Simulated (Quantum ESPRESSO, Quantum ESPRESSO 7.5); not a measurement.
# AlN, rock salt type, strained in the (001) plane: a series in biaxial strain in the plane

What law, if any, do the results for AlN, rock salt type, strained in the (001) plane follow against biaxial strain in the plane?

Program: Quantum ESPRESSO 7.5. Level of theory: plane-wave DFT, PBE, GBRV ultrasoft pseudopotentials. Results are calculated unless marked as measured.

The structure was built from a prototype and need not be the compound's stable phase.

## (1) Starting point

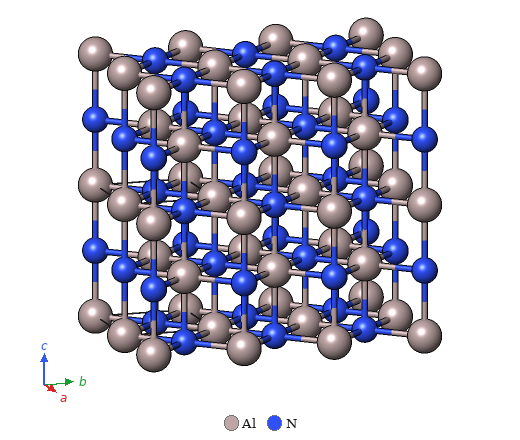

The cell as given, from the side, with the c axis up (aluminium light grey, nitrogen blue). 2×3×2 cells are drawn. Some periodic images of atoms are drawn too.

Set-up: The cubic cell is relaxed first; each member is held at its strain in the plane while the axis along [001] relaxes. pwcond (ikind = 0) gives the complex bands along [001] at three points across. Fixed occupations.

Members -2, -1, 0, 1 and 2 took the same steps and show in the table alone.

## (2) Relaxing cell and ions of the reference

The bulk crystal is relaxed in cell and atoms; the members are built on its lattice constants.

File ref.vc.in:

```
&control
  prefix = 'ref.vc'
  outdir = './out'
  pseudo_dir = './pseudo'
  nstep = 40
  forc_conv_thr = 0.001
  calculation = 'vc-relax'
/
&system
  ibrav = 0
  nat = 4
  ntyp = 2
  ecutwfc = 50
  ecutrho = 250
  occupations = 'fixed'
/
&electrons
  conv_thr = 1e-10
  mixing_beta = 0.6
  electron_maxstep = 120
/
&ions
/
&cell
  press_conv_thr = 0.2
/
ATOMIC_SPECIES
  Al  26.9815  al_pbe_v1.uspp.F.UPF
  N   14.0070  n_pbe_v1.2.uspp.F.UPF
CELL_PARAMETERS angstrom
  2.87792459942925 0.00000000000000 0.00000000000000
  0.00000000000000 2.87792459942925 0.00000000000000
  0.00000000000000 0.00000000000000 4.07000000000000
ATOMIC_POSITIONS crystal
  Al  0.000000000000 0.000000000000 0.000000000000
  N   0.500000000000 0.500000000000 0.000000000000
  Al  0.500000000000 0.500000000000 0.500000000000
  N   0.000000000000 0.000000000000 0.500000000000
K_POINTS automatic
  8 8 6 0 0 0
```

The run is started by

```console
> OMP_NUM_THREADS=1 mpirun -n 4 pw.x -nk 4 -in ref.vc.in > ref.vc.out
```

What it wrote:

```text
Program PWSCF v.7.5 starts
[citation notice left out]

     Parallel version (MPI & OpenMP), running on       4 processor cores
     Number of MPI processes:                 4
     Threads/MPI process:                     1

     MPI processes distributed on     1 nodes
[...]
Current dimensions of program PWSCF are:
     Max number of different atomic species (ntypx) = 10
     Max number of k-points (npk) =  40000
     Max angular momentum in pseudopotentials (lmaxx) =  4
     Found identity + ( -0.5000 -0.5000 -0.5000) symmetry
     This is a supercell, fractional translations are disabled
     Message from routine setup:
     using ibrav=0 with symmetry is DISCOURAGED, use correct ibrav instead

     K-points division:     npool     =       4
     Subspace diagonalization in iterative solution of the eigenvalue problem:
     a serial algorithm will be used

     G-vector sticks info
     --------------------
     sticks:   dense  smooth     PW     G-vecs:    dense   smooth      PW
     Sum         593     481    145                15271    10955    1923

     Using Slab Decomposition

     bravais-lattice index     =            0
     lattice parameter (alat)  =       5.4385  a.u.
     unit-cell volume          =     227.4835 (a.u.)^3
     number of atoms/cell      =            4
     number of atomic types    =            2
     number of electrons       =        16.00
     number of Kohn-Sham states=            8
     kinetic-energy cutoff     =      50.0000  Ry
     charge density cutoff     =     250.0000  Ry
     scf convergence threshold =      1.0E-10
     mixing beta               =       0.6000
     number of iterations used =            8  plain     mixing
     energy convergence thresh.=      1.0E-04
     force convergence thresh. =      1.0E-03
     press convergence thresh. =      2.0E-01
     Exchange-correlation= SLA  PW   PBE  PBE
                           (   1   4   3   4   0   0   0)
     nstep                     =           40

     celldm(1)=   5.438489  celldm(2)=   0.000000  celldm(3)=   0.000000
     celldm(4)=   0.000000  celldm(5)=   0.000000  celldm(6)=   0.000000

     crystal axes: (cart. coord. in units of alat)
               a(1) = (   1.000000   0.000000   0.000000 )
               a(2) = (   0.000000   1.000000   0.000000 )
               a(3) = (   0.000000   0.000000   1.414214 )

     reciprocal axes: (cart. coord. in units 2 pi/alat)
               b(1) = (  1.000000  0.000000  0.000000 )
               b(2) = (  0.000000  1.000000  0.000000 )
               b(3) = (  0.000000  0.000000  0.707107 )

     PseudoPot. # 1 for Al read from file:
     ./pseudo/al_pbe_v1.uspp.F.UPF
     Pseudo is Ultrasoft + core correction, Zval =  3.0
     Generated by new atomic code, or converted to UPF format
     Using radial grid of  893 points,  3 beta functions with:
                l(1) =   0
                l(2) =   1
                l(3) =   2
     Q(r) pseudized with  8 coefficients,  rinner =    0.900   0.900   0.900
                                                       0.900   0.900

     PseudoPot. # 2 for N  read from file:
     ./pseudo/n_pbe_v1.2.uspp.F.UPF
     Pseudo is Ultrasoft + core correction, Zval =  5.0
     Generated by new atomic code, or converted to UPF format
     Using radial grid of  729 points,  4 beta functions with:
                l(1) =   0
                l(2) =   0
                l(3) =   1
                l(4) =   1
     Q(r) pseudized with  8 coefficients,  rinner =    0.900   0.900   0.900

     atomic species   valence    mass     pseudopotential
     Al                3.00    26.98150     Al( 1.00)
     N                 5.00    14.00700     N ( 1.00)

     16 Sym. Ops., with inversion, found

   Cartesian axes

     site n.     atom                  positions (alat units)
         1        Al     tau(   1) = (   0.0000000   0.0000000   0.0000000  )
         2        N      tau(   2) = (   0.5000000   0.5000000   0.0000000  )
         3        Al     tau(   3) = (   0.5000000   0.5000000   0.7071068  )
         4        N      tau(   4) = (   0.0000000   0.0000000   0.7071068  )

     number of k points=    60
                       cart. coord. in units 2pi/alat
        k(    1) = (   0.0000000   0.0000000   0.0000000), wk =   0.0052083
        k(    2) = (   0.0000000   0.0000000   0.1178511), wk =   0.0104167
        k(    3) = (   0.0000000   0.0000000   0.2357023), wk =   0.0104167
        k(    4) = (   0.0000000   0.0000000  -0.3535534), wk =   0.0052083
        k(    5) = (   0.0000000   0.1250000   0.0000000), wk =   0.0208333
        k(    6) = (   0.0000000   0.1250000   0.1178511), wk =   0.0416667
        k(    7) = (   0.0000000   0.1250000   0.2357023), wk =   0.0416667
        k(    8) = (   0.0000000   0.1250000  -0.3535534), wk =   0.0208333
        k(    9) = (   0.0000000   0.2500000   0.0000000), wk =   0.0208333
        k(   10) = (   0.0000000   0.2500000   0.1178511), wk =   0.0416667
[...]
k(   60) = (  -0.5000000  -0.5000000  -0.3535534), wk =   0.0052083

     Dense  grid:    15271 G-vectors     FFT dimensions: (  27,  27,  40)

     Smooth grid:    10955 G-vectors     FFT dimensions: (  25,  25,  36)

     Estimated max dynamical RAM per process >      19.02 MB

     Estimated total dynamical RAM >      64.88 MB

     Initial potential from superposition of free atoms

     starting charge      15.9951, renormalised to      16.0000
     Starting wfcs are   16 randomized atomic wfcs

     total cpu time spent up to now is        1.0 secs

     per-process dynamical memory:    17.4 Mb

     Self-consistent Calculation

     iteration #  1     ecut=    50.00 Ry     beta= 0.60
     Davidson diagonalization with overlap
     ethr =  1.00E-02,  avg # of iterations =  2.0

     total cpu time spent up to now is        1.4 secs

     total energy              =     -53.72586292 Ry
     estimated scf accuracy    <       0.88165088 Ry

     iteration #  2     ecut=    50.00 Ry     beta= 0.60
[...]
total energy              =     -54.02920904 Ry
     estimated scf accuracy    <       0.20229903 Ry

     iteration #  3     ecut=    50.00 Ry     beta= 0.60
[...]
total energy              =     -54.04477062 Ry
     estimated scf accuracy    <       0.01003099 Ry

     iteration #  4     ecut=    50.00 Ry     beta= 0.60
[...]
total energy              =     -54.04877037 Ry
     estimated scf accuracy    <       0.00803057 Ry

[...]
N                0.5000000000        0.5000000000        0.0000000000
Al               0.5000000000        0.5000000000        0.5000000000
N                0.0000000000        0.0000000000        0.5000000000
End final coordinates

[...]
Final scf calculation at the relaxed structure.
     The G-vectors are recalculated for the final unit cell
     Results may differ from those at the preceding step.

     G-vector sticks info
     --------------------
     sticks:   dense  smooth     PW     G-vecs:    dense   smooth      PW
     Sum         593     481    145                15271    11011    1923

     Using Slab Decomposition

     bravais-lattice index     =            0
     lattice parameter (alat)  =       5.4385  a.u.
     unit-cell volume          =     228.4180 (a.u.)^3
     number of atoms/cell      =            4
     number of atomic types    =            2
     number of electrons       =        16.00
     number of Kohn-Sham states=            8
     kinetic-energy cutoff     =      50.0000  Ry
     charge density cutoff     =     250.0000  Ry
     scf convergence threshold =      1.0E-12
     mixing beta               =       0.6000
     number of iterations used =            8  plain     mixing
     press convergence thresh. =      2.0E-01
     Exchange-correlation= SLA  PW   PBE  PBE
                           (   1   4   3   4   0   0   0)

     celldm(1)=   5.438489  celldm(2)=   0.000000  celldm(3)=   0.000000
     celldm(4)=   0.000000  celldm(5)=   0.000000  celldm(6)=   0.000000

     crystal axes: (cart. coord. in units of alat)
               a(1) = (   1.001382   0.000000   0.000000 )
               a(2) = (   0.000000   1.001382   0.000000 )
               a(3) = (   0.000000   0.000000   1.416108 )

     reciprocal axes: (cart. coord. in units 2 pi/alat)
               b(1) = (  0.998620  0.000000  0.000000 )
               b(2) = (  0.000000  0.998620  0.000000 )
               b(3) = (  0.000000  0.000000  0.706161 )

     PseudoPot. # 1 for Al read from file:
     ./pseudo/al_pbe_v1.uspp.F.UPF
     Pseudo is Ultrasoft + core correction, Zval =  3.0
     Generated by new atomic code, or converted to UPF format
     Using radial grid of  893 points,  3 beta functions with:
                l(1) =   0
                l(2) =   1
                l(3) =   2
     Q(r) pseudized with  8 coefficients,  rinner =    0.900   0.900   0.900
                                                       0.900   0.900

     PseudoPot. # 2 for N  read from file:
     ./pseudo/n_pbe_v1.2.uspp.F.UPF
     Pseudo is Ultrasoft + core correction, Zval =  5.0
     Generated by new atomic code, or converted to UPF format
     Using radial grid of  729 points,  4 beta functions with:
                l(1) =   0
                l(2) =   0
                l(3) =   1
                l(4) =   1
     Q(r) pseudized with  8 coefficients,  rinner =    0.900   0.900   0.900

     atomic species   valence    mass     pseudopotential
     Al                3.00    26.98150     Al( 1.00)
     N                 5.00    14.00700     N ( 1.00)

     16 Sym. Ops., with inversion, found

   Cartesian axes

     site n.     atom                  positions (alat units)
         1        Al     tau(   1) = (   0.0000000   0.0000000   0.0000000  )
         2        N      tau(   2) = (   0.5006908   0.5006908   0.0000000  )
         3        Al     tau(   3) = (   0.5006908   0.5006908   0.7080539  )
         4        N      tau(   4) = (   0.0000000   0.0000000   0.7080539  )

     number of k points=    60
                       cart. coord. in units 2pi/alat
        k(    1) = (   0.0000000   0.0000000   0.0000000), wk =   0.0052083
        k(    2) = (   0.0000000   0.0000000   0.1176935), wk =   0.0104167
        k(    3) = (   0.0000000   0.0000000   0.2353870), wk =   0.0104167
        k(    4) = (   0.0000000   0.0000000  -0.3530805), wk =   0.0052083
        k(    5) = (   0.0000000   0.1248275   0.0000000), wk =   0.0208333
        k(    6) = (   0.0000000   0.1248275   0.1176935), wk =   0.0416667
        k(    7) = (   0.0000000   0.1248275   0.2353870), wk =   0.0416667
        k(    8) = (   0.0000000   0.1248275  -0.3530805), wk =   0.0208333
        k(    9) = (   0.0000000   0.2496551   0.0000000), wk =   0.0208333
        k(   10) = (   0.0000000   0.2496551   0.1176935), wk =   0.0416667
[...]
k(   60) = (  -0.4993101  -0.4993101  -0.3530805), wk =   0.0052083

     Dense  grid:    15271 G-vectors     FFT dimensions: (  27,  27,  40)

     Smooth grid:    11011 G-vectors     FFT dimensions: (  25,  25,  36)

     Estimated max dynamical RAM per process >      19.26 MB

     Estimated total dynamical RAM >      65.87 MB

     Initial potential from superposition of free atoms

     starting charge      15.9951, renormalised to      16.0000
     Starting wfcs are   16 randomized atomic wfcs

     total cpu time spent up to now is       15.3 secs

     per-process dynamical memory:    18.4 Mb

     Self-consistent Calculation

     iteration #  1     ecut=    50.00 Ry     beta= 0.60
     Davidson diagonalization with overlap
     ethr =  1.00E-06,  avg # of iterations =  6.3

     total cpu time spent up to now is       16.1 secs

     total energy              =     -53.75652114 Ry
     estimated scf accuracy    <       0.83900978 Ry

[...]
iteration # 21     ecut=    50.00 Ry     beta= 0.60
[...]
End of self-consistent calculation

          k = 0.0000 0.0000 0.0000 (  1393 PWs)   bands (ev):

    -6.5109  -2.3180   3.5958   8.1033   8.1033  10.8497  10.8499  10.8499

          k = 0.0000 0.0000 0.1177 (  1357 PWs)   bands (ev):

    -6.3248  -2.8081   4.1776   8.2432   8.2432  10.1705  10.5970  10.5970

          k = 0.0000 0.0000 0.2354 (  1374 PWs)   bands (ev):

    -5.7793  -3.8494   5.5065   8.6472   8.6472   8.7246   9.9797   9.9797

          k = 0.0000 0.0000-0.3531 (  1362 PWs)   bands (ev):

    -4.9198  -4.9198   7.0954   7.0954   9.2632   9.2632   9.2632   9.2632

          k = 0.0000 0.1248 0.0000 (  1381 PWs)   bands (ev):

    -6.3018  -2.2869   3.8125   7.1058   8.2378   9.8937  10.5459  10.8110

          k = 0.0000 0.1248 0.1177 (  1358 PWs)   bands (ev):

    -6.1187  -2.7334   4.2548   7.3773   8.3719   9.0699  10.5814  10.6696

[...]
highest occupied level (ev):    10.8499

!    total energy              =     -54.04966970 Ry
     estimated scf accuracy    <          3.2E-13 Ry

     The total energy is the sum of the following terms:
     one-electron contribution =       5.71408182 Ry
     hartree contribution      =       9.13636397 Ry
     xc contribution           =     -19.92983247 Ry
     ewald contribution        =     -48.97028302 Ry

     convergence has been achieved in  21 iterations

     Forces acting on atoms (cartesian axes, Ry/au):

     atom    1 type  1   force =     0.00000000    0.00000000    0.00000000
     atom    2 type  2   force =     0.00000000    0.00000000    0.00000000
     atom    3 type  1   force =     0.00000000    0.00000000    0.00000000
     atom    4 type  2   force =     0.00000000    0.00000000    0.00000000

     Total force =     0.000000     Total SCF correction =     0.000000

     Computing stress (Cartesian axis) and pressure

          total   stress  (Ry/bohr**3)                   (kbar)     P=       -0.04
  -0.00000015   0.00000000   0.00000000           -0.02        0.00        0.00
   0.00000000  -0.00000015   0.00000000            0.00       -0.02        0.00
   0.00000000   0.00000000  -0.00000059            0.00        0.00       -0.09

[...]
=------------------------------------------------------------------------------=
   JOB DONE.
=------------------------------------------------------------------------------=
```

Elapsed: 24 s, on 4 MPI ranks of Arm Neoverse N1, shared host; peak memory 0.23 GiB; 96 s of CPU time.

Step by step:

```tsv
step	energy less that of the first step (eV)	largest force (eV/Å)	volume (Å³)
1	0.0000	0.0000	33.71
2	-0.0004	0.0000	33.89
3	-0.0004	0.0000	33.85
4	-0.0006	0.0000	33.85
```

```tsv
conventional cell, symmetrised	before	after	change
a (Å)	4.070	4.076	+0.1 %
b (Å)	4.070	4.076	+0.1 %
c (Å)	4.070	4.076	+0.1 %
volume (Å³/atom)	8.43	8.46	+0.4 %
```

Final coordinates:

```xyz
4
Lattice="2.8819 0.0000 0.0000 0.0000 2.8819 0.0000 0.0000 0.0000 4.0755" Properties=species:S:1:pos:R:3 pbc="T T T"
Al    0.0000    0.0000    0.0000
N     1.4410    1.4410    0.0000
Al    1.4410    1.4410    2.0377
N     0.0000    0.0000    2.0377
```

 The last row is no step: it is a fresh SCF in the final cell with a new plane-wave basis, -0 meV from the row before.

Numbers from this step:

```
free energy                    : -735.3832 eV
valence top, on the run's zero : 10.85 eV
```

(Continued in part 2 of 5.)

[Logs are printed without paths, hosts, clocks, repeated set-up lines and the standing remarks that a program may print on its own settings, such as how far it seeks lower states.]

[Hosts, paths, dates, database ids (printed as entryN), source tags and the programs' standing remarks are cut or masked in the printed files.]

[Maps of the electrostatic potential energy from the unnamed code leave out the sawtooth potential of an applied field or a dipole correction, so their vacuum need not be flat; planar profiles and work functions include it.]
